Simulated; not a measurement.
AlBNH3F: geometry relaxation

System: AlBNH3F, multiplicity 2.
Method: r2SCAN/def2-SVP, UKS.

Figures and captions count atoms from 1; the log counts them from 0 in places.

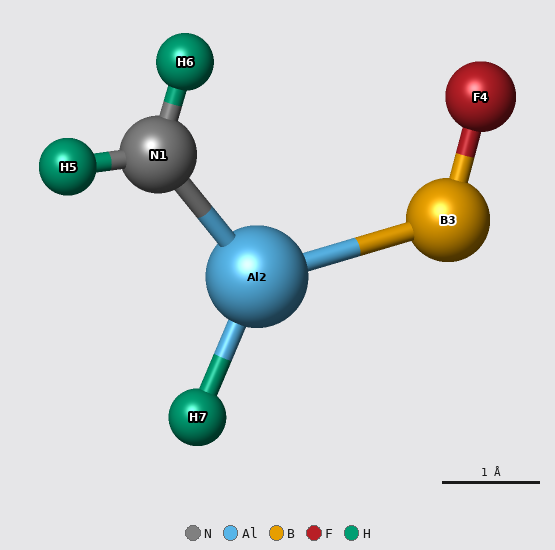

The structure as given in the input (ball-and-stick view, seen at a tilt; atoms are numbered from 1 in the order of the input). Sticks mark near contacts.

Key numbers:

| quantity | value |
| --- | --- |
| outcome | converged |
| total energy | −423.344386 hartree |
| basis functions | 75 |
| largest force | 0.004 eV/Å |
| ⟨S²⟩ | 0.757 |
| SCF solution under orbital rotations | stable |
| dipole moment | 1.56 D |
| hardware | 1 thread of Arm Neoverse V1, 24 GiB of memory available, shared host |
| wall time | 2 min |
| peak memory | 0.23 GiB |

Input file:
```yaml
crystal:
  periodic: [false, false, false]
  atoms:
    - symbol: "N"
      position_ang: [-1.034900, 1.238000, 0.178100]
    - symbol: Al
      position_ang: [0.358400, 0.247200, 0.637000]
    - symbol: B
      position_ang: [0.824000, -1.438600, -0.645900]
    - symbol: F
      position_ang: [0.022100, -1.693000, -1.675500]
    - symbol: H
      position_ang: [-1.365500, 2.050100, 0.674400]
    - symbol: H
      position_ang: [-1.614500, 1.063500, -0.627700]
    - symbol: H
      position_ang: [1.149400, 0.679500, 1.946200]
basis:
  gaussian: {orbitals: def2-SVP}
hamiltonian: {xc: r2scan}
magnetization: {spin_polarized: true, initial_magnetization: 1}
relax: {}
```

Launch command:
```bash
dft run run.yaml --threads 1 --pin off --max-ram 3480MiB --events-out events.jsonl --progress --plain --runs-dir runs
```

Output:
```
The last accepted step is kept in runs//last_step.txt (removed where the run ends without a failure and the disk answers)
Functional definition: r2SCAN
  name "r2SCAN"
  parameter k0 = 0.174
  parameter k1 = 0.065
  parameter a1 = 4.9479
  exchange = r2scan_x(k0 = k0, k1 = k1, a1 = a1)
  correlation = r2scan_c
841 factors; their error is unknown
mean field evaluation 1: about -11511.5122 eV, gradient 4.4e1 eV
mean field evaluation 2: about -11466.6841 eV, gradient 8.6e1 eV
mean field evaluation 4: about -11519.4658 eV, gradient 5.0e0 eV
mean field evaluation 8: about -11519.5696 eV, gradient 1.5e-1 eV
mean field evaluation 16: about -11519.5260 eV, gradient 2.2e-4 eV
mean field -11519.52598773 eV, -423.3347718341 hartree, gradient 1.7e-5 eV, S^2 0.755290; 1 other end points of the search recorded, 0 dependent functions left out
the calculation of the forces begins
reference -11519.52600088 eV, -423.3347723172 hartree; 19, 18 occupied and 56, 57 virtual orbitals, 841 factors
relax step   1: F+E_penalty+E_count = -11519.52598773 eV  Δ(F+E_penalty+E_count) = +0.000e0 eV  max|allowed force component| = 3.642e-1 eV/Å  Δτ_max = 0.0000 Å  (54 SCF iters, accepted)
these checks for a lower state are left out or cut short: starts, cluster_reference, orbital_swaps, neighbouring_geometries, increment
841 factors; their error is unknown
mean field evaluation 32: about -11519.5461 eV, gradient 7.9e-5 eV
mean field -11519.54610542 eV, -423.3355111455 hartree, gradient 6.6e-6 eV, S^2 0.755602; 0 other end points of the search recorded, 0 dependent functions left out
[... from here on the field's lines of each further geometry are left out, up to the last ...]
relax step   2: F+E_penalty+E_count = -11519.54610542 eV  Δ(F+E_penalty+E_count) = -2.012e-2 eV  max|allowed force component| = 5.937e-1 eV/Å  Δτ_max = 0.1513 Å  (45 SCF iters, accepted)
relax step   3: F+E_penalty+E_count = -11519.56455732 eV  Δ(F+E_penalty+E_count) = -1.845e-2 eV  max|allowed force component| = 7.743e-1 eV/Å  Δτ_max = 0.1200 Å  (45 SCF iters, accepted)
relax step   4: F+E_penalty+E_count = -11519.52454686 eV  Δ(F+E_penalty+E_count) = +4.001e-2 eV  max|allowed force component| = 1.894e0 eV/Å  Δτ_max = 0.1953 Å  (45 SCF iters, rejected (line search))
relax step   5: F+E_penalty+E_count = -11519.59413439 eV  Δ(F+E_penalty+E_count) = -2.958e-2 eV  max|allowed force component| = 8.760e-1 eV/Å  Δτ_max = 0.0950 Å  (43 SCF iters, accepted)
relax step   6: F+E_penalty+E_count = -11519.63693425 eV  Δ(F+E_penalty+E_count) = -4.280e-2 eV  max|allowed force component| = 9.372e-1 eV/Å  Δτ_max = 0.0991 Å  (42 SCF iters, accepted)
relax step   7: F+E_penalty+E_count = -11519.65097638 eV  Δ(F+E_penalty+E_count) = -1.404e-2 eV  max|allowed force component| = 1.463e0 eV/Å  Δτ_max = 0.1462 Å  (43 SCF iters, accepted)
relax step   8: F+E_penalty+E_count = -11519.74077746 eV  Δ(F+E_penalty+E_count) = -8.980e-2 eV  max|allowed force component| = 7.053e-1 eV/Å  Δτ_max = 0.2000 Å  (45 SCF iters, accepted)
relax step   9: F+E_penalty+E_count = -11519.76982330 eV  Δ(F+E_penalty+E_count) = -2.905e-2 eV  max|allowed force component| = 8.535e-1 eV/Å  Δτ_max = 0.1958 Å  (44 SCF iters, accepted)
relax step  10: F+E_penalty+E_count = -11519.78609637 eV  Δ(F+E_penalty+E_count) = -1.627e-2 eV  max|allowed force component| = 9.322e-2 eV/Å  Δτ_max = 0.0437 Å  (40 SCF iters, accepted)
relax step  11: F+E_penalty+E_count = -11519.78706966 eV  Δ(F+E_penalty+E_count) = -9.733e-4 eV  max|allowed force component| = 6.879e-2 eV/Å  Δτ_max = 0.0152 Å  (40 SCF iters, accepted)
relax step  12: F+E_penalty+E_count = -11519.78734823 eV  Δ(F+E_penalty+E_count) = -2.786e-4 eV  max|allowed force component| = 2.924e-2 eV/Å  Δτ_max = 0.0124 Å  (40 SCF iters, accepted)
relax step  13: F+E_penalty+E_count = -11519.78750154 eV  Δ(F+E_penalty+E_count) = -1.533e-4 eV  max|allowed force component| = 1.633e-2 eV/Å  Δτ_max = 0.0102 Å  (40 SCF iters, accepted)
relax step  14: F+E_penalty+E_count = -11519.78756603 eV  Δ(F+E_penalty+E_count) = -6.450e-5 eV  max|allowed force component| = 1.109e-2 eV/Å  Δτ_max = 0.0048 Å  (31 SCF iters, accepted)
the calculation of the forces begins
reference -11519.78759156 eV, -423.3443855975 hartree; 19, 18 occupied and 56, 57 virtual orbitals, 841 factors
relax step  15: F+E_penalty+E_count = -11519.78757836 eV  Δ(F+E_penalty+E_count) = -1.233e-5 eV  max|allowed force component| = 3.036e-3 eV/Å  Δτ_max = 0.0029 Å  (33 SCF iters, accepted)
841 factors; their error is unknown
mean field evaluation 160: about -11519.7876 eV, gradient 5.0e-4 eV
```

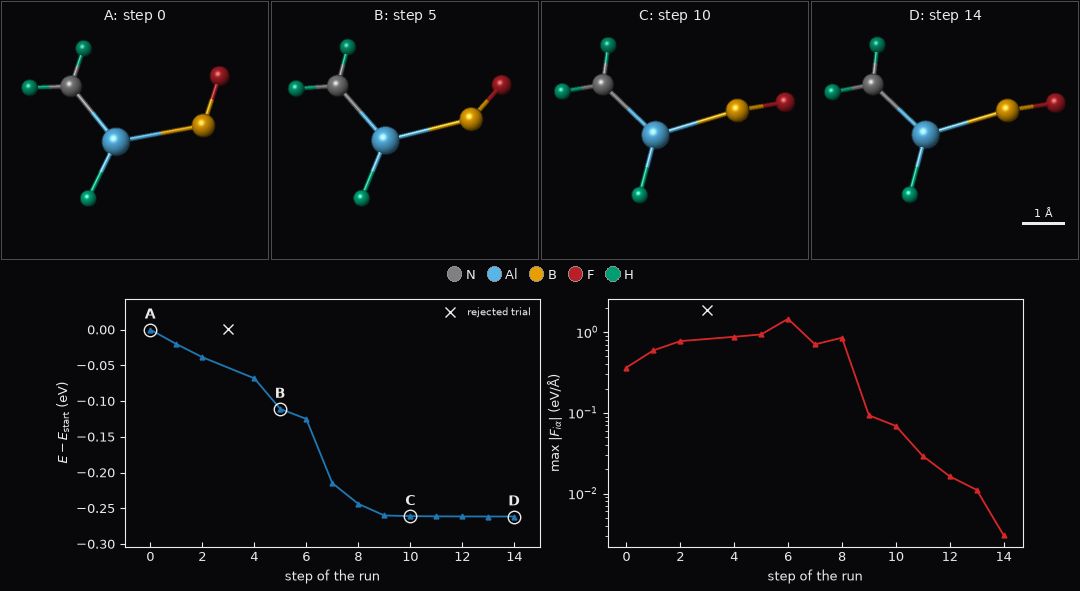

Frames of the relaxation (ball-and-stick view, seen at a tilt) above the curves, on which the letters mark them (the first geometry is step 0 here and step 1 in the log).

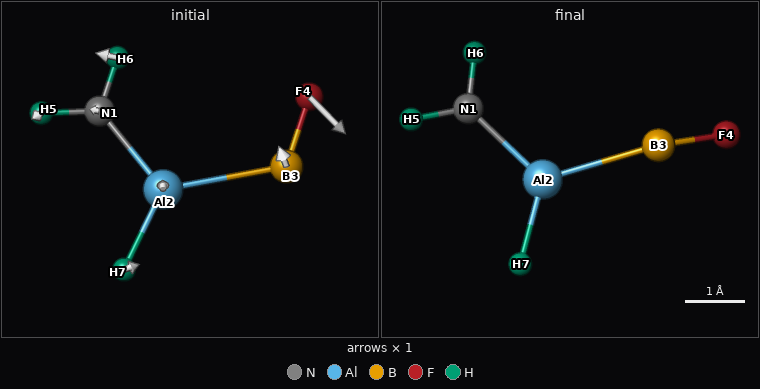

Before (left) and after (right) the relaxation, at one scale (ball-and-stick view, seen at a tilt). The white arrows give the displacements, at true length. F4 moves most after the best rigid fit: 0.91 Å. Largest moves by element: F 0.91 Å, B 0.42 Å, H 0.41 Å, Al 0.24 Å, N 0.20 Å. Distances before and after: Al2–B3 2.169 → 2.083 Å, B3–F4 1.330 → 1.299 Å, N1–Al2 1.770 → 1.781 Å, N1–H5 1.008 → 1.016 Å. Among the angles that change: Al2–B3–F4 118.5° → 150.7°, B3–Al2–H7 126.3° → 118.0°, N1–Al2–B3 116.8° → 120.1°. Over 14 geometry steps the energy falls by 0.262 eV. Largest force component: 0.36 eV/Å at the start, 0.003 eV/Å at the end. The line search rejected the trial step at point 3 (counted from 0) and went back. (Atoms are counted from 1 in the order of the input.)

```
mean field -11519.78757836 eV, -423.3443851123 hartree, gradient 1.6e-5 eV, S^2 0.757411; 4 other end points of the search recorded, 0 dependent functions left out
the calculation of the forces begins
reference -11519.78759156 eV, -423.3443855975 hartree; 19, 18 occupied and 56, 57 virtual orbitals, 841 factors
Total energy: -11519.78759156 eV, -423.3443855975 hartree
Atom 0 at    -1.120251     1.417624     0.232221 Å, force    -0.003036     0.001806     0.000073 eV/Å
Atom 1 at     0.126506     0.189297     0.561284 Å, force     0.001205    -0.001468     0.000395 eV/Å
Atom 2 at     0.675394    -1.167392    -0.921400 Å, force     0.000545    -0.001500    -0.001160 eV/Å
Atom 3 at     0.603647    -2.347960    -1.459669 Å, force    -0.000324     0.001640     0.000992 eV/Å
Atom 4 at    -1.251245     2.250514     0.799173 Å, force     0.000511    -0.000337    -0.000336 eV/Å
Atom 5 at    -1.816201     1.400537    -0.506423 Å, force     0.001098    -0.000241     0.000154 eV/Å
Atom 6 at     1.121150     0.404080     1.781414 Å, force     0.000000     0.000099    -0.000117 eV/Å
Dipole moment:    -0.293602     0.105409    -0.091539 e Å
```

Trajectory as extended XYZ (Å, eV, eV/Å), 15 frames, from step=1 to step=15:
```
7
Properties=species:S:1:pos:R:3:forces:R:3 step=1 energy=-11519.52599
N    -1.0349    1.2380    0.1781    0.2420  -0.1754   0.0640
Al    0.3584    0.2472    0.6370    0.2309  -0.1186   0.1659
B     0.8240   -1.4386   -0.6459   -0.3595   0.0481  -0.3274
F     0.0221   -1.6930   -1.6755    0.3195  -0.0700   0.2487
H    -1.3655    2.0501    0.6744   -0.1795   0.3642   0.1773
H    -1.6145    1.0635   -0.6277   -0.2642  -0.0243  -0.3052
H     1.1494    0.6795    1.9462    0.0108  -0.0241  -0.0233
7
Properties=species:S:1:pos:R:3:forces:R:3 step=2 energy=-11519.54610
N    -1.0473    1.2718    0.1947    0.0405   0.0040   0.0337
Al    0.3375    0.2516    0.6361   -0.0006  -0.1567  -0.0535
B     0.8158   -1.4233   -0.6620   -0.3168  -0.1185  -0.5072
F     0.0970   -1.8183   -1.7152    0.3776   0.1896   0.5937
H    -1.3630    2.0933    0.7004   -0.0575   0.1006   0.0140
H    -1.6496    1.1063   -0.6051   -0.0653   0.0243  -0.0477
H     1.1486    0.6651    1.9378    0.0222  -0.0433  -0.0332
7
Properties=species:S:1:pos:R:3:forces:R:3 step=3 energy=-11519.56456
N    -1.0702    1.3023    0.2090   -0.0290   0.0377  -0.0704
Al    0.2968    0.2371    0.6189   -0.0163  -0.1327   0.0352
B     0.8715   -1.3891   -0.6984   -0.5683  -0.1641  -0.7536
F     0.1423   -1.9254   -1.6857    0.5465   0.3012   0.7743
H    -1.3546    2.1344    0.7244    0.0397  -0.0654  -0.0744
H    -1.6859    1.1683   -0.5913    0.0271   0.0436   0.0949
H     1.1392    0.6191    1.9097    0.0004  -0.0202  -0.0061
7
Properties=species:S:1:pos:R:3:forces:R:3 step=4 energy=-11519.52455 accepted=F
N    -1.0786    1.3311    0.2140   -0.0841  -0.0377  -0.1061
Al    0.2340    0.1952    0.6378    0.2155   0.0692  -0.0898
B     0.9522   -1.2586   -0.8191   -1.8938  -1.1844  -1.3138
F     0.1581   -2.0768   -1.6053    1.6139   1.3561   1.4146
H    -1.3223    2.1838    0.7226    0.0907  -0.2199  -0.1097
H    -1.7191    1.2106   -0.5717    0.1048   0.0680   0.1565
H     1.1146    0.5615    1.9082   -0.0470  -0.0512   0.0483
7
Properties=species:S:1:pos:R:3:forces:R:3 step=5 energy=-11519.59413
N    -1.0685    1.3105    0.2075   -0.0026   0.0034  -0.0658
Al    0.2803    0.2269    0.6313    0.0121  -0.1689   0.0206
B     0.8908   -1.3182   -0.7586   -0.8046  -0.2985  -0.8360
F     0.1418   -1.9920   -1.6475    0.7381   0.4856   0.8760
H    -1.3450    2.1458    0.7201    0.0476  -0.0284  -0.0545
H    -1.6902    1.1782   -0.5872    0.0118   0.0332   0.0611
H     1.1297    0.5955    1.9210   -0.0025  -0.0265  -0.0014
7
Properties=species:S:1:pos:R:3:forces:R:3 step=6 energy=-11519.63693
N    -1.0627    1.3132    0.2037    0.0056  -0.0476  -0.0359
Al    0.2558    0.2031    0.6524    0.1138  -0.0706  -0.0107
B     0.8847   -1.2388   -0.8176   -0.9372  -0.4968  -0.7332
F     0.1545   -2.0430   -1.6051    0.8193   0.6157   0.7712
H    -1.3265    2.1550    0.7088    0.0343   0.0247  -0.0138
H    -1.6924    1.1796   -0.5823   -0.0248   0.0252   0.0019
H     1.1255    0.5775    1.9267   -0.0111  -0.0505   0.0205
7
Properties=species:S:1:pos:R:3:forces:R:3 step=7 energy=-11519.65098
N    -1.0723    1.3199    0.2131    0.0396   0.0011   0.0091
Al    0.2506    0.2078    0.6428    0.0619   0.0223  -0.0153
B     0.8469   -1.1285   -0.9058   -1.1755  -1.4626  -0.8543
F     0.2111   -2.1548   -1.5369    1.0991   1.4521   0.8993
H    -1.3039    2.1789    0.7043   -0.0027   0.0013   0.0136
H    -1.7037    1.2007   -0.5729   -0.0272   0.0239  -0.0249
H     1.1102    0.5226    1.9419    0.0048  -0.0383  -0.0275
7
Properties=species:S:1:pos:R:3:forces:R:3 step=8 energy=-11519.74078
N    -1.0765    1.3557    0.2283   -0.0985   0.0885  -0.1031
Al    0.2342    0.2197    0.6283   -0.1408  -0.1513  -0.0483
B     0.6838   -1.1618   -0.8828   -0.1769  -0.5451  -0.4633
F     0.3825   -2.2534   -1.5669    0.2438   0.7053   0.5728
H    -1.3317    2.1799    0.7690    0.0631  -0.0656  -0.0799
H    -1.6836    1.2802   -0.5856    0.0162   0.0423   0.1306
H     1.1303    0.5263    1.8963    0.0930  -0.0741  -0.0088
7
Properties=species:S:1:pos:R:3:forces:R:3 step=9 energy=-11519.76982
N    -1.0998    1.3973    0.2373   -0.2140   0.1438  -0.0693
Al    0.1495    0.1741    0.5942   -0.1422   0.3302   0.1346
B     0.6510   -1.1400   -0.9150    0.0507  -0.8535  -0.4532
F     0.5548   -2.3162   -1.4983    0.0459   0.6655   0.3254
H    -1.2534    2.2586    0.7685    0.0414  -0.3121  -0.1818
H    -1.7821    1.3319   -0.5206    0.1618   0.0962   0.2355
H     1.1190    0.4411    1.8205    0.0565  -0.0702   0.0089
7
Properties=species:S:1:pos:R:3:forces:R:3 step=10 energy=-11519.78610
N    -1.1150    1.4144    0.2398    0.0308  -0.0889  -0.0589
Al    0.1419    0.1925    0.5699   -0.0565   0.0491   0.0140
B     0.6757   -1.1641   -0.9231   -0.0063  -0.0628  -0.0276
F     0.5764   -2.3392   -1.4747    0.0089   0.0932   0.0538
H    -1.2664    2.2560    0.7876    0.0150  -0.0055   0.0131
H    -1.7955    1.3728   -0.5128   -0.0121   0.0330   0.0163
H     1.1218    0.4145    1.7999    0.0201  -0.0181  -0.0107
7
Properties=species:S:1:pos:R:3:forces:R:3 step=11 energy=-11519.78707
N    -1.1157    1.4178    0.2351    0.0213  -0.0688  -0.0312
Al    0.1337    0.1911    0.5694   -0.0170   0.0313   0.0055
B     0.6768   -1.1625   -0.9209   -0.0077   0.0123   0.0070
F     0.5848   -2.3384   -1.4661    0.0052  -0.0059  -0.0003
H    -1.2650    2.2552    0.7895    0.0102   0.0119   0.0185
H    -1.8027    1.3800   -0.5113   -0.0122   0.0213   0.0027
H     1.1273    0.4036    1.7909    0.0001  -0.0020  -0.0023
7
Properties=species:S:1:pos:R:3:forces:R:3 step=12 energy=-11519.78735
N    -1.1193    1.4177    0.2356    0.0047  -0.0292  -0.0221
Al    0.1291    0.1906    0.5665    0.0004   0.0116   0.0036
B     0.6742   -1.1625   -0.9218   -0.0021   0.0160   0.0115
F     0.5952   -2.3420   -1.4604    0.0010  -0.0183  -0.0107
H    -1.2607    2.2553    0.7923    0.0066   0.0036   0.0118
H    -1.8073    1.3886   -0.5103   -0.0058   0.0123   0.0058
H     1.1278    0.3991    1.7847   -0.0048   0.0041   0.0001
7
Properties=species:S:1:pos:R:3:forces:R:3 step=13 energy=-11519.78750
N    -1.1194    1.4193    0.2334   -0.0163   0.0006  -0.0117
Al    0.1259    0.1899    0.5629    0.0127  -0.0038   0.0027
B     0.6732   -1.1649   -0.9222    0.0017   0.0057   0.0062
F     0.6036   -2.3466   -1.4576   -0.0019  -0.0090  -0.0069
H    -1.2563    2.2533    0.7971    0.0058  -0.0024   0.0037
H    -1.8129    1.3966   -0.5076    0.0016   0.0050   0.0047
H     1.1249    0.3990    1.7805   -0.0037   0.0039   0.0014
7
Properties=species:S:1:pos:R:3:forces:R:3 step=14 energy=-11519.78757
N    -1.1210    1.4177    0.2334   -0.0111   0.0094  -0.0060
Al    0.1259    0.1896    0.5612    0.0069  -0.0056   0.0028
B     0.6743   -1.1666   -0.9218    0.0015  -0.0036  -0.0011
F     0.6050   -2.3482   -1.4582   -0.0011   0.0017  -0.0005
H    -1.2525    2.2516    0.7989    0.0022  -0.0039   0.0000
H    -1.8152    1.4007   -0.5071    0.0032  -0.0002   0.0043
H     1.1225    0.4018    1.7802   -0.0016   0.0022   0.0006
7
Properties=species:S:1:pos:R:3:forces:R:3 step=15 energy=-11519.78758
N    -1.1203    1.4176    0.2322   -0.0030   0.0018   0.0001
Al    0.1265    0.1893    0.5613    0.0012  -0.0015   0.0004
B     0.6754   -1.1674   -0.9214    0.0005  -0.0015  -0.0012
F     0.6036   -2.3480   -1.4597   -0.0003   0.0016   0.0010
H    -1.2512    2.2505    0.7992    0.0005  -0.0003  -0.0003
H    -1.8162    1.4005   -0.5064    0.0011  -0.0002   0.0002
H     1.1212    0.4041    1.7814    0.0000   0.0001  -0.0001
```

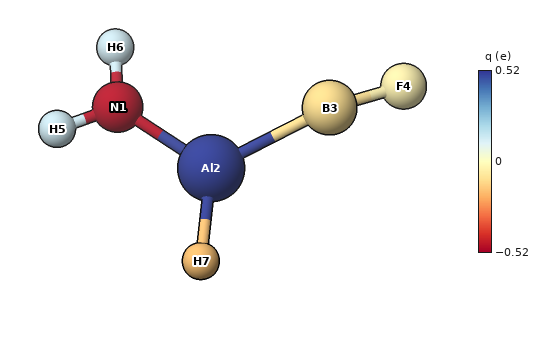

Mulliken charges, as the colour of each atom (ball-and-stick view, seen at a tilt; atoms are numbered from 1 in the order of the input). By element: N −0.48, Al +0.50, B −0.10, F −0.04 and H −0.16 to +0.14 e.
